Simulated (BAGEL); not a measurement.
# CrO3 (SMILES [O]=[Cr](=[O])=[O]): B3LYP/def2-SVP (density fitting with qzvpp-jkfit)

What is the energy change on altering one bond length of CrO3 at B3LYP/def2-SVP (density fitting with qzvpp-jkfit)? 

Program for the calculation: BAGEL 1.2.2.

**1. The structure to begin with**

CrO3: 4 atoms, total charge 0, spin state singlet. SMILES: `[O]=[Cr](=[O])=[O]`. The shape comes from GFN2-xTB, which is rough for such elements, and wasn't checked as a minimum.

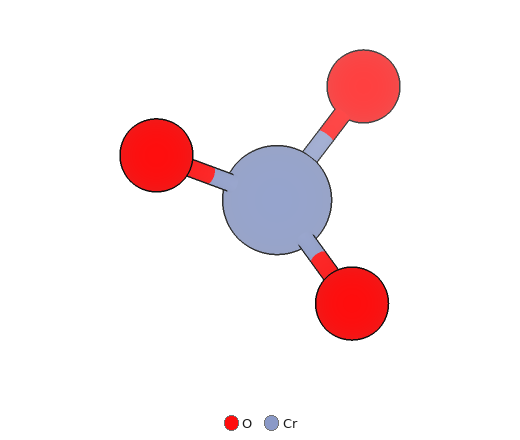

Viewed from a chosen angle; oxygen red, chromium light blue.

**2. The energy at B3LYP/def2-SVP (density fitting with qzvpp-jkfit)**

Contents of input.json:

```json
{ "bagel" : [

{
  "title" : "molecule",
  "basis" : "svp",
  "df_basis" : "qzvpp-jkfit",
  "angstrom" : "true",
  "geometry" : [
    { "atom" : "O", "xyz" : [   -1.142520,   -0.593330,    0.760790 ] },
    { "atom" : "Cr", "xyz" : [    0.046860,    0.254560,    0.218400 ] },
    { "atom" : "O", "xyz" : [    1.374790,   -0.560010,    0.182860 ] },
    { "atom" : "O", "xyz" : [   -0.279120,    0.898790,   -1.162050 ] }
  ]
},
{ "title" : "ks", "xc_func" : "b3lyp" },
{ "title" : "print", "file" : "orbitals.molden", "orbitals" : "true" }

]}
```

Run with:

```console
$ BAGEL_NUM_THREADS=1 BAGEL input.json > input.out
```

Standard output:

```text
* using 1 threads per process

  ===============================================================
  ===============================================================

  *** Geometry ***

  { "atom" : "O", "xyz" : [     -2.159050,     -1.121231,      1.437685 ] },
  { "atom" : "Cr", "xyz" : [      0.088553,      0.481049,      0.412716 ] },
  { "atom" : "O", "xyz" : [      2.597977,     -1.058266,      0.345555 ] },
  { "atom" : "O", "xyz" : [     -0.527460,      1.698467,     -2.195956 ] },

  Number of auxiliary basis functions:      495

  Since a DF basis is specified, we compute 2- and 3-index integrals:
    o Being stored without compression. Storage requirement is 0.021 GB

  Number of basis functions:       73
  Number of electrons      :       48

    * METHOD: MOLECULE                             0.34

  *** Kohn-Sham DFT ***

    * Removing 6937 points whose weight is below 1.00e-10
    * Grid points: 52687

  === Nuclear Repulsion ===
   234.9661862786

       - DIIS with orbital gradients will be used.

  === KS iteration (b3lyp / svp) ===
      0      -1141.38082177          0.32227670           0.48
      1      -1185.01926083          0.22916123           0.26
      2      -1140.60250375          0.28366757           0.17
      3      -1253.14808397          0.14463869           0.17
      4      -1267.34474856          0.06735601           0.17
      5      -1268.87774681          0.04874034           0.17
      6      -1268.41745973          0.05577652           0.18
      7      -1267.66354490          0.06891622           0.20
      8      -1268.39328935          0.06105544           0.17
      9      -1269.13641705          0.04442211           0.16
     10      -1268.89195677          0.05058158           0.15
     11      -1269.43660819          0.03429256           0.16
     12      -1269.67513622          0.02021883           0.19
     13      -1269.58206503          0.02733546           0.21
     14      -1269.72607455          0.01752532           0.17
     15      -1269.75575570          0.01226549           0.16
     16      -1269.79295237          0.00815866           0.16
     17      -1269.80987931          0.00209467           0.16
     18      -1269.81063907          0.00126850           0.16
     19      -1269.81104822          0.00027348           0.16
     20      -1269.81106985          0.00012396           0.16
     21      -1269.81107531          0.00004661           0.17
     22      -1269.81107418          0.00006660           0.18
     23      -1269.81107600          0.00000403           0.17
     24      -1269.81107600          0.00000365           0.19
     25      -1269.81107601          0.00000036           0.17
     26      -1269.81107601          0.00000015           0.17
     27      -1269.81107601          0.00000038           0.18
     28      -1269.81107601          0.00000015           0.17
     29      -1269.81107601          0.00000006           0.16
     30      -1269.81107601          0.00000003           0.17
     31      -1269.81107601          0.00000006           0.18
     32      -1269.81107601          0.00000000           0.17
    * SCF iteration converged.

    * Permanent dipole moment:
           (   -0.187866,    -1.023588,    -0.877845) a.u.

    * METHOD: KS                                   6.32

    * METHOD: PRINT                                0.01

  ===============================================================
```

Wall time 7.5 s (1 thread of Intel Xeon Platinum 8488C (Sapphire Rapids), shared host); peak memory 0.23 GiB.

**3. The distorted shape, same level**

Contents of calc.json:

```json
{ "bagel" : [

{
  "title" : "molecule",
  "basis" : "svp",
  "df_basis" : "qzvpp-jkfit",
  "angstrom" : true,
  "geometry" : [
    { "atom" : "O", "xyz" : [   -1.320900,   -0.720495,    0.842136 ] },
    { "atom" : "Cr", "xyz" : [    0.046860,    0.254560,    0.218400 ] },
    { "atom" : "O", "xyz" : [    1.374790,   -0.560010,    0.182860 ] },
    { "atom" : "O", "xyz" : [   -0.279120,    0.898790,   -1.162050 ] }
  ]
},
{ "title" : "ks", "xc_func" : "b3lyp" },
{ "title" : "print", "file" : "orbitals.molden", "orbitals" : true }

]}
```

Run with:

```console
$ BAGEL_NUM_THREADS=1 BAGEL calc.json > calc.out
```

Standard output:

```text
* using 1 threads per process

  ===============================================================
  ===============================================================

  *** Geometry ***

  { "atom" : "O", "xyz" : [     -2.496139,     -1.361538,      1.591406 ] },
  { "atom" : "Cr", "xyz" : [      0.088553,      0.481049,      0.412716 ] },
  { "atom" : "O", "xyz" : [      2.597977,     -1.058266,      0.345555 ] },
  { "atom" : "O", "xyz" : [     -0.527460,      1.698467,     -2.195956 ] },

  Number of auxiliary basis functions:      495

  Since a DF basis is specified, we compute 2- and 3-index integrals:
    o Being stored without compression. Storage requirement is 0.021 GB

  Number of basis functions:       73
  Number of electrons      :       48

    * METHOD: MOLECULE                             0.38

  *** Kohn-Sham DFT ***

    * Removing 6682 points whose weight is below 1.00e-10
    * Grid points: 52942

  === Nuclear Repulsion ===
   224.6053744127

       - DIIS with orbital gradients will be used.

  === KS iteration (b3lyp / svp) ===
      0      -1138.71743260          0.31216746           0.29
      1      -1182.44649250          0.21956917           0.37
      2      -1137.65077492          0.28029493           0.31
      3      -1248.96167773          0.13914091           0.29
      4      -1264.48336058          0.08244219           0.23
      5      -1259.58626429          0.10983993           0.25
      6      -1268.30235003          0.06077999           0.20
      7      -1268.36351085          0.05754601           0.17
      8      -1269.20979338          0.03281037           0.18
      9      -1269.51532979          0.02567607           0.24
     10      -1269.61758016          0.02211969           0.19
     11      -1269.72440713          0.01336168           0.17
     12      -1269.67557894          0.01817340           0.18
     13      -1269.76974996          0.00535861           0.24
     14      -1269.77615230          0.00244844           0.24
     15      -1269.77801765          0.00077448           0.17
     16      -1269.77808268          0.00072954           0.17
     17      -1269.77826602          0.00018216           0.22
     18      -1269.77827601          0.00003639           0.18
     19      -1269.77827652          0.00001161           0.18
     20      -1269.77827658          0.00000463           0.18
     21      -1269.77827659          0.00000132           0.18
     22      -1269.77827659          0.00000185           0.16
     23      -1269.77827659          0.00000059           0.21
     24      -1269.77827659          0.00000266           0.27
     25      -1269.77827659          0.00000042           0.24
     26      -1269.77827659          0.00000015           0.21
     27      -1269.77827659          0.00000005           0.17
     28      -1269.77827659          0.00000012           0.18
     29      -1269.77827659          0.00000002           0.23
     30      -1269.77827659          0.00000004           0.25
     31      -1269.77827659          0.00000001           0.19
     32      -1269.77827659          0.00000002           0.18
     33      -1269.77827659          0.00000000           0.17
    * SCF iteration converged.

    * Permanent dipole moment:
           (   -0.470433,    -1.176491,    -0.696378) a.u.

    * METHOD: KS                                   7.55

    * METHOD: PRINT                                0.01

  ===============================================================
```

Run time: 8.7 s. Hardware: 1 thread of Intel Xeon Platinum 8488C (Sapphire Rapids), shared host; peak memory 0.23 GiB.

**4. Results**

At B3LYP/def2-SVP (density fitting with qzvpp-jkfit):

| quantity | value |
| --- | --- |
| first shape: total energy | -1269.81108 Eh |
| first shape: dipole moment | 3.46 D |
| first shape: HOMO energy | -8.76 eV |
| first shape: LUMO energy | -5.31 eV |
| first shape: HOMO–LUMO gap | 3.45 eV |
| distorted shape: total energy | -1269.77828 Eh |
| distorted shape: dipole moment | 3.67 D |
| distorted shape: HOMO energy | -8.39 eV |
| distorted shape: LUMO energy | -5.61 eV |
| distorted shape: HOMO–LUMO gap | 2.78 eV |
| energy change with the O1–Cr2 bond stretched from 1.558 to 1.792 Å | 0.893 eV |

In words: With the O1–Cr2 bond stretched from 1.558 to 1.792 Å the energy rises by 0.89 eV (86.1 kJ/mol). The first shape isn't relaxed at this level, so the change isn't measured from a minimum.
